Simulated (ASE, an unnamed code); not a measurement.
**Convergence of a linear-scaling basis for twisted Ti2CO2 MXene bilayer, 6.01° (910 atoms)**

Aim: test how closely localised support functions follow the reference on twisted Ti2CO2 MXene bilayer, 6.01° (910 atoms), and at what cost. A setting counts as converged where the r.m.s. difference of forces stays under 1 % of the r.m.s. force.

Calculated with the unnamed code; Kohn-Sham DFT, PBE+D4, PAW (set soft_2), plane waves.

## 1. Set-up

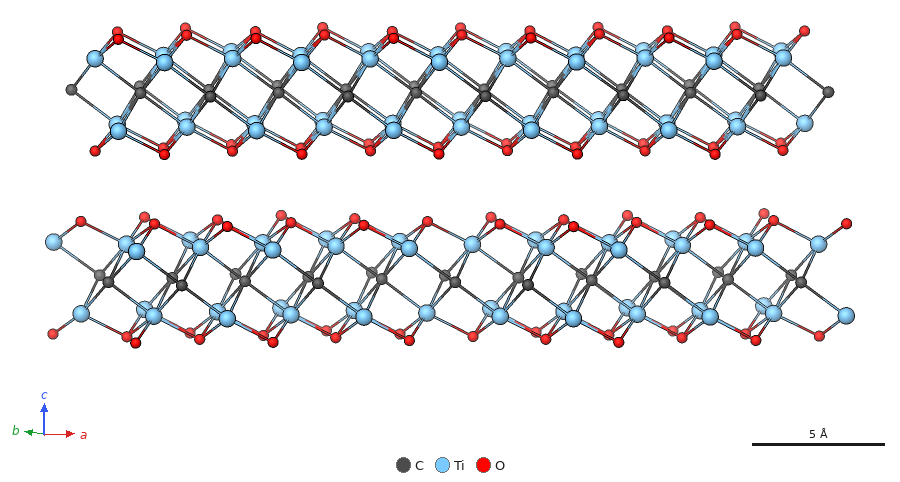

The starting structure, seen in part (carbon dark grey, titanium blue, oxygen red). Drawn is a slice 6 Å thick, seen along the normal of the ac plane.

The cell holds 910 atoms: 182 C, 364 Ti and 364 O. Cell: a = 28.904 Å, b = 28.904 Å, c = 23.630 Å, α = 90.0°, β = 90.0°, γ = 120.0°. It derives from Ti2CO2 (Ti2CO2 MXene). Ti2CO2 MXene (a = 3.03 Å) under Ti2CO2 MXene (a = 3.03 Å), bilayer, commensurate cell of 91 unit cells a layer, twist 6.01 deg; facing planes 2.75 Å apart; 12 Å of vacuum; layers as built, displaced by a Gaussian of 0.01 Å. Regions: layer 1, 455 atoms (91 C, 182 Ti and 182 O); layer 2, 455 atoms (91 C, 182 Ti and 182 O). Vacuum lies along c.

Limits known from the start: Beside vacuum, support functions can miss their usual error bounds without a warning. The main run has no spin polarisation, so moments on Ti can't form in it, and no Hubbard term. Only the Γ point is sampled, in a cell whose shortest periodic width is 25 Å.

## 2. Plane-wave single point

The first run fixes the reference, at a cutoff of 420 eV.

The input, input.yaml:

```yaml
crystal:
  lattice:
    - [28.9044, 0.0, 0.0]
    - [-14.4522, 25.03194, 0.0]
    - [0.0, 0.0, 23.63]
  atoms:
    - { symbol: C, position: [0.01029, 0.82321, 0.34814] }
    - { symbol: Ti, position: [0.06929, 0.88606, 0.40296] }
    - { symbol: Ti, position: [0.07365, 0.82893, 0.29185] }
    - { symbol: O, position: [0.07388, 0.82802, 0.44232] }
    - { symbol: O, position: [0.06988, 0.88663, 0.25472] }
    - { symbol: C, position: [0.06565, 0.94502, 0.3474] }
    - { symbol: Ti, position: [0.12473, 0.00801, 0.40333] }
    - { symbol: Ti, position: [0.12871, 0.94896, 0.29206] }
    - { symbol: O, position: [0.12859, 0.94909, 0.44124] }
    - { symbol: O, position: [0.12421, 0.00687, 0.25418] }
    - { symbol: C, position: [0.02171, 0.64785, 0.34771] }
    - { symbol: Ti, position: [0.0806, 0.71096, 0.40342] }
    - { symbol: Ti, position: [0.08404, 0.65216, 0.29239] }
    - { symbol: O, position: [0.08394, 0.65198, 0.44183] }
    - { symbol: O, position: [0.0808, 0.71046, 0.25367] }
    - { symbol: C, position: [0.07721, 0.76951, 0.34694] }
    - { symbol: Ti, position: [0.13534, 0.83113, 0.40343] }
    - { symbol: Ti, position: [0.13893, 0.77303, 0.29221] }
    - { symbol: O, position: [0.13933, 0.77301, 0.44217] }
    - { symbol: O, position: [0.13571, 0.83155, 0.25372] }
    - { symbol: C, position: [0.13207, 0.89065, 0.34805] }
    - { symbol: Ti, position: [0.19089, 0.95188, 0.40347] }
    - { symbol: Ti, position: [0.19394, 0.8937, 0.2926] }
    - { symbol: O, position: [0.19454, 0.89369, 0.44137] }
    - { symbol: O, position: [0.19018, 0.95238, 0.25396] }
    - { symbol: C, position: [0.03264, 0.47267, 0.34837] }
    - { symbol: Ti, position: [0.09181, 0.53547, 0.40393] }
    - { symbol: Ti, position: [0.09499, 0.47682, 0.29244] }
    - { symbol: O, position: [0.09541, 0.47572, 0.44192] }
    - { symbol: O, position: [0.09207, 0.53501, 0.2539] }
    - { symbol: C, position: [0.08884, 0.59336, 0.34842] }
    - { symbol: Ti, position: [0.14623, 0.65525, 0.40334] }
    [... 872 atom lines left out ...]
    - { symbol: O, position: [0.01862, 0.31109, 0.55782] }
    - { symbol: C, position: [0.94514, 0.06581, 0.65199] }
    - { symbol: Ti, position: [0.0071, 0.12487, 0.70701] }
    - { symbol: Ti, position: [0.00379, 0.06229, 0.59616] }
    - { symbol: O, position: [0.00352, 0.06202, 0.74602] }
    - { symbol: O, position: [0.0074, 0.12455, 0.55825] }
kpoints:
  mp_grid: { grid: [1, 1, 1] }
hamiltonian:
  xc: pbe
  dispersion: d4
scf:
  occupations: { method: fermi_dirac, width: 0.05 }
output:
  forces: true
  populations: true
  dos:
    method: { smearing: { sigma: 0.1 } }
    de: 0.1
    projected: { site_lists: { C: [C], O: [O], Ti: [Ti] } }
  eigenvalues: true
```

Run with:

```
> dft run input.yaml --threads 32 --pin off --max-ram 143360MiB --backend cuda --events-out ev --progress --plain --runs-dir out
```

Numbers of over 12 decimals in the logs are rounded to 6 here.

Output:

```text
Engine: dft, aarch64-unknown-linux-gnu
Pseudopotentials: kind: paw
Pseudopotential: C, paw, valence charge 4, recommended cutoff 420 eV (normal), C.paw
Pseudopotential: Ti, paw, valence charge 12, recommended cutoff 420 eV (normal), Ti.paw
Pseudopotential: O, paw, valence charge 6, recommended cutoff 420 eV (normal), O.paw
[... 5 lines on functional and potentials left out ...]
device memory: the entry about to start is reckoned to put 152.5 GiB on a device that reports 182.5 GiB free
GPU FFT provider: cuFFT
GPU libraries: cuBLAS 13.8.1, cuFFT 12.4.0, cuSOLVER 12.3.2
GPU matrix products: emulated (plane waves: as basis.precision tells), large ones in fixed point in workspaces of 1.00 GiB
Crystal: 910 atoms, lattice volume = 17097.090 Å³
Basis set: ecut = 420 eV, 334369 PW (Γ), exchange–correlation on 400×400×320 points (8 copies of the dense FFT grid, shifted against one another)
Bands: 4550, of which v1, the nominal top of the filled ones, is band 3640 counted from 1 (3639 counted from 0)
Symmetry: 1 space group operations
Space group: P1 (ITA 1), of the structure as read, at distance tolerance 2.6e-4 Å
k-points: 1
[... 7 lines on functional and potentials left out ...]
Initial density: superposition of atomic densities (neutral atoms: chi_scale 0, normalization atom), corrected by the library's trained network
Initial wavefunctions: pseudopotential atomic-orbital guess
GPU buffer pool allocated for 6400000 grid points (all kernels)
GPU transforms: local potential and band sums: pruned to the plane-wave sphere, on 200×200×160
GPU projectors: on the FFT box's points about the atoms, with room for 7290556 of them (16 bands a pass); a geometry past the room, sums that fail their trial, or a want of GPU memory keeps the tables, and a block in half precision can take them where they are the faster
Functional: x = pbe(κ = 0.804, μ = 0.219515), c = pbe(β = 0.066725)
SCF iter   1: F=—  HF=-1163225.436836 eV  |F-HF|=—  |Δ(HF+E_count)|=         —  Δρ=5.08e-3  dr2=7.50e0  ethr=1.77e-3  ⟨swp⟩=7.0  Hψ=19365  notcnv=0  defer=12
preconditioner: auto → LDOS  [insulator: Δε(μ)=0.358 eV  Ē_g=8.648 eV  σ=0.050 eV  W_gap=0.94  n_scr=3760 (ndim 8)  ℏωp=18.8 eV  f_vac=0.428  D(μ)=11.98/eV (n_scr^D=8)  ε∞_Penn≈5.7  β→1.0]
SCF iter   2: F=—  HF=-1163227.419747 eV  |F-HF|=—  |Δ(HF+E_count)|=    1.98e0  Δρ=8.34e-3  dr2=2.18e1  ethr=1.03e-4  ⟨swp⟩=4.0  Hψ=9813  notcnv=0  defer=396
SCF iter   3: F=—  HF=-1163224.973418 eV  |F-HF|=—  |Δ(HF+E_count)|=    2.45e0  Δρ=4.38e-3  dr2=4.27e0  ethr=1.03e-4  ⟨swp⟩=3.0  Hψ=6495  notcnv=0  defer=396
SCF iter   4: F=—  HF=-1163224.276277 eV  |F-HF|=—  |Δ(HF+E_count)|=   6.97e-1  Δρ=5.37e-4  dr2=1.70e-1  ethr=5.86e-5  ⟨swp⟩=2.0  Hψ=6378  notcnv=0  defer=396
SCF iter   5: F=—  HF=-1163224.182103 eV  |F-HF|=—  |Δ(HF+E_count)|=   9.42e-2  Δρ=2.62e-4  dr2=1.86e-2  ethr=2.34e-6  ⟨swp⟩=2.0  Hψ=5768  notcnv=0  defer=396
SCF iter   6: F=—  HF=-1163224.220328 eV  |F-HF|=—  |Δ(HF+E_count)|=   3.82e-2  Δρ=8.14e-5  dr2=1.47e-3  ethr=2.55e-7  ⟨swp⟩=3.0  Hψ=6650  notcnv=0  defer=396
SCF iter   7: F=—  HF=-1163224.180180 eV  |F-HF|=—  |Δ(HF+E_count)|=   4.01e-2  Δρ=2.74e-5  dr2=2.28e-4  ethr=2.01e-8  ⟨swp⟩=3.0  Hψ=7389  notcnv=0  defer=396
SCF iter   8: F=—  HF=-1163224.208621 eV  |F-HF|=—  |Δ(HF+E_count)|=   2.84e-2  Δρ=8.63e-6  dr2=2.26e-5  ethr=3.14e-9  ⟨swp⟩=2.0  Hψ=6412  notcnv=0  defer=396
SCF iter   9: F=—  HF=-1163224.206803 eV  |F-HF|=—  |Δ(HF+E_count)|=   1.82e-3  Δρ=4.49e-6  dr2=1.31e-5  ethr=3.11e-10  ⟨swp⟩=2.0  Hψ=6386  notcnv=0  defer=396
SCF iter  10: F=—  HF=-1163224.206802 eV  |F-HF|=—  |Δ(HF+E_count)|=   3.17e-7  Δρ=1.98e-6  dr2=5.76e-6  ethr=1.79e-10  ⟨swp⟩=2.0  Hψ=5864  notcnv=0  defer=396
SCF iter  11: F=—  HF=-1163224.206802 eV  |F-HF|=—  |Δ(HF+E_count)|=   7.99e-8  Δρ=1.39e-6  dr2=2.84e-6  ethr=7.92e-11  ⟨swp⟩=2.0  Hψ=5864  notcnv=0  defer=396
SCF iter  12: F=—  HF=-1163224.206802 eV  |F-HF|=—  |Δ(HF+E_count)|=   3.10e-7  Δρ=1.15e-6  dr2=1.05e-6  ethr=3.90e-11  ⟨swp⟩=2.0  Hψ=5852  notcnv=0  defer=396
SCF iter  13: F=—  HF=-1163224.206802 eV  |F-HF|=—  |Δ(HF+E_count)|=   1.34e-7  Δρ=6.84e-7  dr2=1.88e-7  ethr=1.44e-11  ⟨swp⟩=3.0  Hψ=6389  notcnv=0  defer=396
SCF iter  14: F=-1163224.206802 eV  HF=-1163224.206802 eV  |F-HF|=1.21e-8  |Δ(HF+E_count)|=   6.29e-9  Δρ=3.51e-7  dr2=3.49e-8  ethr=1.37e-12  ⟨swp⟩=14.0  Hψ=17159  notcnv=0
SCF 1 converged in 14 iterations: F = -1163224.206802 eV  dr2 = 3.49e-8
  greatest PAW one-centre occupation: 0.999 electrons in one spin orbital (limit 2), on the Ti atom at site 72 (counted from 0), in its partial waves of l = 0
SCF converged after 14 iterations
Free energy (F): -1163224.206802 eV
Harris-Foulkes:  -1163224.206802 eV  (|F-HF|=1.21e-8)
Internal energy: -1163224.004767 eV  (E = F + TS)
E sigma→0 (E₀):  -1163224.105784 eV
Entropy (-TS):   -0.202035 eV (-0.222 meV/atom)
Fermi energy:    4.355890 eV
--- Per-component energies (eV) ---
  E_band       = -115442.803365
  E_kinetic    = 179104.098844
  E_local      = -5157230.935409  (includes V_loc(G=0)·N_el)
  E_nonlocal   = 23752.180647
  E_hartree    = 2502107.622988
  E_xc         = -71577.330086
  E_vxc        = -90160.571756  (∫ρ·V_xc dr)
  E_paw        = -456078.067786  (= ΣΔE_a)
  E_vpaw       = -75123.851381  (= ΣTr[D̂ρ^β])
  E_aug_tail   = 0.953775  (compensation charges beyond the density's cutoff)
  E_ewald      = 1816870.390790
  E_disp       = -172.918529  (pairwise vdW)
  E_smearing   = -0.202035  (= −TS)
  E_closure    = -0.000000  (closes the sum)
  Σ components = -1163224.206802   (vs F -1163224.206802, Δ=0.00e0)
--- Forces (eV/Å), atoms counted from 1 ---
[... 910 lines of forces left out ...]
  max |Σ_I F_I| component: 1.78e-4 eV/Å
--- Band table (eV) ---
[... left out ...]
--- Löwdin populations: 910 sites ---
  site symbol       q [e]
[... 910 lines, one an atom, left out ...]
  spilling = 0.003485 (of n_electrons = 7280.000000)
```

Wall time 63 s (1 × NVIDIA GB200 with 32 threads of Arm Neoverse V2, shared host); peak memory 18 GiB.

That memory is the host's; the program planned up to 152 GiB on the GPU. Forces of this run were stored rounded, and per-atom blocks of the log weren't kept.

The run gave:

```yaml
free_energy: -1163224.2068 eV
free_energy_per_atom: -1278.2684 eV/atom
scf_cycles: 14
r_m_s_force_component: 0.1863 eV/Å
longest_force: 0.7334 eV/Å
fermi_energy: 4.356 eV
spacing_of_highest_filled_and_lowest_empty_level: 0.3206 eV
levels_partly_filled_by_over_2_per_cent: 7
spilling_of_the_projection: 0.003485
```

Length of the force by element:

```csv
element,coordination,atoms,mean length of the force (eV/Å),spread,least,most
C,all,182,0.267,0.110,0.0319,0.536
O,all,364,0.302,0.123,0.0347,0.682
Ti,all,364,0.308,0.134,0.0269,0.733
```

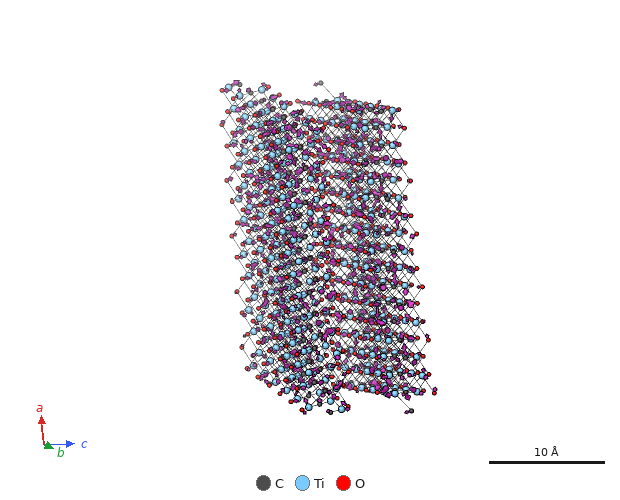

Forces as arrows; the longest in the cell is 0.733 eV/Å. Some periodic images of atoms are drawn too.

Löwdin charges by element (they lack the spilled electrons, 0.028 e an atom on average):

```csv
element,coordination,atoms,mean charge (e),spread,least,most
C,all,182,-0.903,0.002,-0.909,-0.898
O,all,364,-0.606,0.0047,-0.622,-0.590
Ti,all,364,1.13,0.0049,1.12,1.14
```

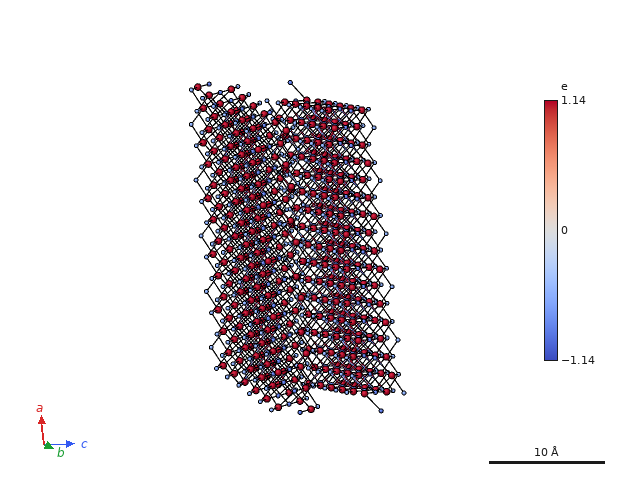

Atoms coloured by Löwdin charge. Some periodic images of atoms are drawn too.

By region:

```csv
region,atoms,mean length of the force (eV/Å)
layer 1,455,0.293
layer 2,455,0.301
```

Density of states as counts of states in windows of 1 eV (from the Fermi level), total and some projections:

```csv
from (eV),to (eV),total,Ti d,O p,C p,C s
-14,-12,0.0,0.0,0.0,0.0,0.0
-12,-11,33.7,1.4,0.8,0.3,19.2
-11,-10,209.5,32.2,3.9,3.8,125.5
-10,-9,120.8,27.4,1.0,0.6,84.0
-9,-7,0.0,0.0,0.0,0.0,0.0
-7,-6,97.2,24.2,46.2,15.0,0.7
-6,-5,786.9,193.7,481.9,60.5,4.3
-5,-4,1239.0,259.0,829.9,96.4,10.8
-4,-3,293.2,83.9,125.4,70.5,2.8
-3,-2,447.4,124.7,127.6,176.8,1.9
-2,-1,366.9,99.7,96.7,158.5,0.7
-1,0,45.9,13.0,12.0,19.5,0.0
0,1,360.5,284.3,55.3,13.0,2.5
1,2,824.6,728.3,51.9,28.0,0.8
```

Between -26 and -14 eV lie 727 more states.

The stored curve holds about 4368 of the 7280 electrons; the rest, give or take the few that broadening carries across the Fermi level, lie in deeper levels below its range.

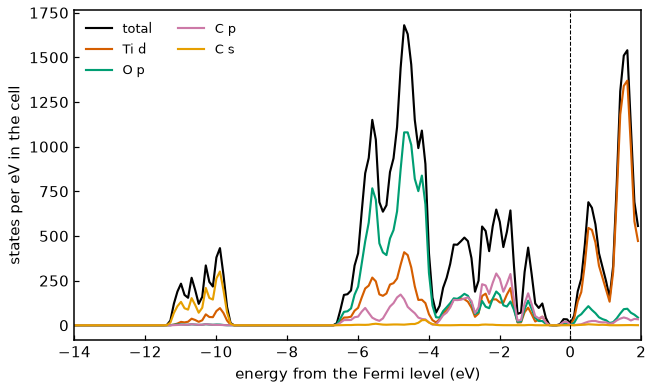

Total and projected density of states, with the broadening of the input.

Not all projections were asked for or kept, so they needn't add up to the total.

The levels nearest the highest filled one (over half full), pooled over k-points and spins:

```csv
level less the highest filled one (eV),occupation
-0.649,2
-0.643,2
-0.0086,1.90
-0.0061,1.90
-0.0015,1.89
0,1.89
0.321,0.052
0.322,0.051
0.328,0.046
0.341,0.035
0.347,0.031
0.353,0.028
```

Mean Löwdin charges: C -0.90, O -0.61, Ti +1.13 e (they miss 0.35 % of the electrons, so they add up to more than the cell's charge). Just under the Fermi level the largest share is C p (54 % of the projected weight), just over it Ti d (71 % of the projected weight).

(Continued in part 2 of 2.)

[Logs are printed without paths, hosts, clocks, repeated set-up lines and the standing remarks that a program may print on its own settings, such as how far it seeks lower states.]

[Hosts, paths, dates, database ids (printed as entryN), source tags and the programs' standing remarks are cut or masked in the printed files.]
